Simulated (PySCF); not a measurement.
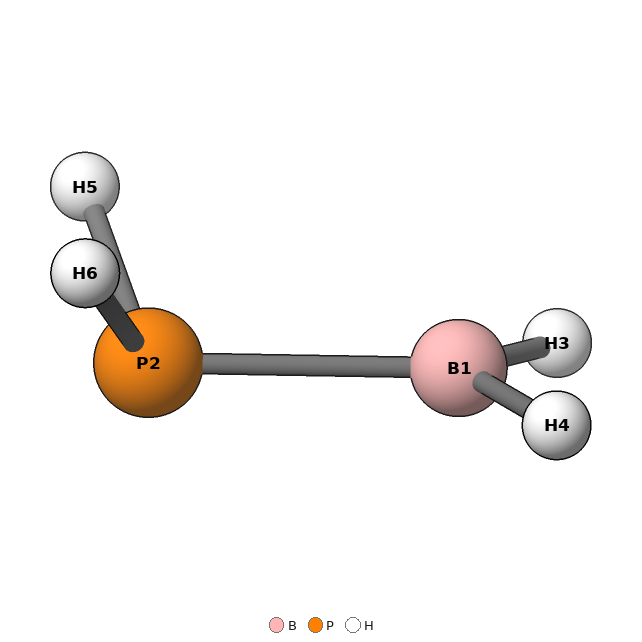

Computed geometry: PBE0-D3(BJ)/def2-SVP optimisation. No frequency run is at hand to confirm it as a minimum. Level of theory: B3LYP/aug-cc-pVTZ-J indirect spin-spin coupling, non-relativistic, gas phase (PySCF 2.14.0). Isotopes: 11B, 1H, 31P.

Give the spin–spin coupling constants of these pairs, with the number of bonds between them: B1/P2, B1/H3, B1/H5, H5/H6, H3/H6, H4/H5, H4/H6.

```csv
pair,bonds apart,J (Hz)
"B1, P2",1,51.6
"B1, H3",1,148.7
"B1, H5",2,−1.3
"H5, H6",2,5.5
"H3, H6",3,12.6
"H4, H5",3,12.6
"H4, H6",3,4.3
```

The B3LYP/aug-cc-pVTZ-J indirect spin-spin coupling run behind this (6 atoms in its input) needed 11 s of wall time on one thread of Arm Neoverse V1, with a peak memory of 0.66 GiB. The host was shared, so the time is rough.
